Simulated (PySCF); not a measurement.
C7H16Si2

Input

```
{"job": {"kind": "nmr", "xc": "PBE0", "basis": "pcSseg-1"}, "charge": 0, "multiplicity": 1}
C      3.933863    -0.821399     0.466611
C      3.040051     0.058653     0.045763
C      1.738367    -0.294339    -0.530846
C      1.126127     0.574868    -1.603534
C      0.528254     0.558266    -0.233673
C     -0.814833    -0.091120     0.017301
Si    -0.867573    -0.745424     1.811098
C     -1.930650     0.907833    -0.315625
Si    -3.674055     0.168132    -0.464716
H      3.757308    -1.882379     0.401621
H      4.874789    -0.519072     0.892045
H      3.243913     1.119255     0.123102
H      1.563369    -1.360606    -0.617103
H      0.593062     0.080318    -2.402457
H      1.675933     1.448247    -1.922819
H      0.703898     1.438554     0.375797
H     -0.904723    -0.941013    -0.669461
H      0.353895    -1.510922     2.063243
H     -0.925163     0.394977     2.729312
H     -2.036857    -1.603387     2.003697
H     -1.684667     1.385289    -1.270542
H     -1.929191     1.708864     0.427815
H     -4.177914    -0.264654     0.839280
H     -4.568051     1.191269    -1.014714
H     -3.630087    -0.976065    -1.379939
```

Launched as:

```sh
OMP_NUM_THREADS=1 python probes_run.py task.json out
```

Geometry: GFN2-xTB.

Theory: PBE0/pcSseg-1, SCF density, gas phase, non-relativistic (PySCF).

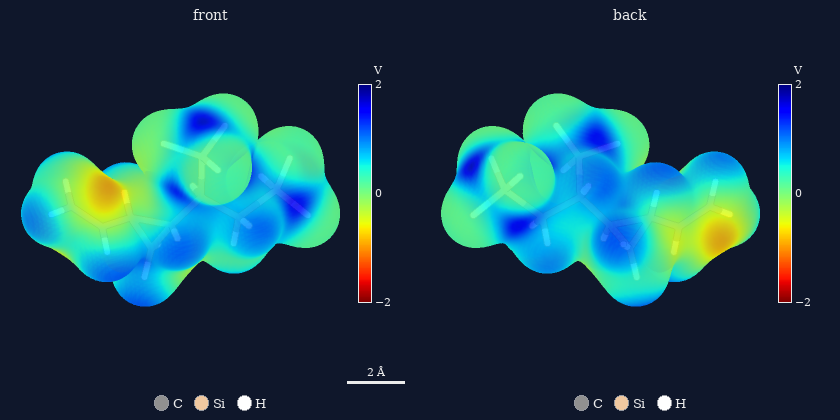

Figure 1. The molecular electrostatic potential painted on the density surface at 0.004 e/bohr³, seen from the front and from behind; red is negative and blue positive.

### Which sites attract a positive test charge, and which a negative one?

A positive charge is drawn to the negative regions and a negative charge to the positive ones. The most negative region (about −0.9 V) lies over the π face of C1 and C2, the most positive (about +1.6 V) over Si7 and Si9.

### How polar is the molecule by this calculation?

Its dipole moment is 0.78 D.

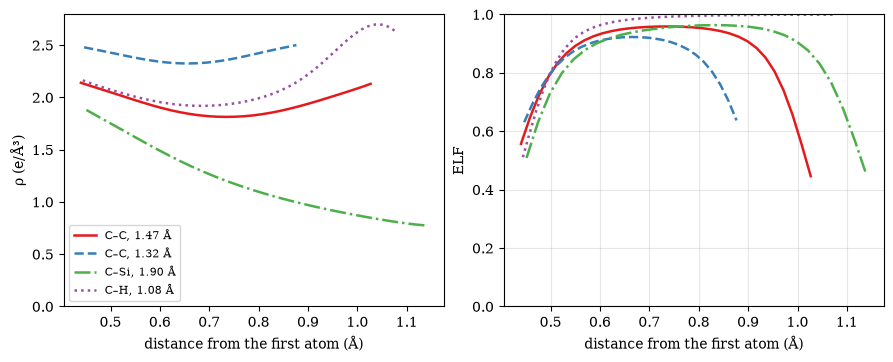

Figure 2. Electron density and ELF along straight lines between neighbouring atoms. The curves leave out the atomic cores.

### Compare the contacts.

C–C (1.47 Å): the density is about 1.8 e/Å³ at the midpoint; the ELF peaks at about 0.95 between the atoms, as expected for localised, covalent bonding.
C–C (1.32 Å): the density is about 2.3 e/Å³ at the midpoint; the ELF peaks at about 0.90 between the atoms (a multiple bond).
C–Si (1.90 Å): ρ at the midpoint is about 0.92 e/Å³; the ELF peaks at about 0.95 between the atoms (a covalent bond).
C–H (1.08 Å): ρ is about 2 e/Å³ halfway; the ELF climbs to about 1 towards the hydrogen, as it does in any bond to H: a covalent bond by its length.

Time and hardware: the PBE0/pcSseg-1 NMR shielding run behind this (25 atoms in its input) needed 2.2 min on one thread of Arm Neoverse N1, with a peak memory of 1.2 GiB. The host was shared with other jobs.
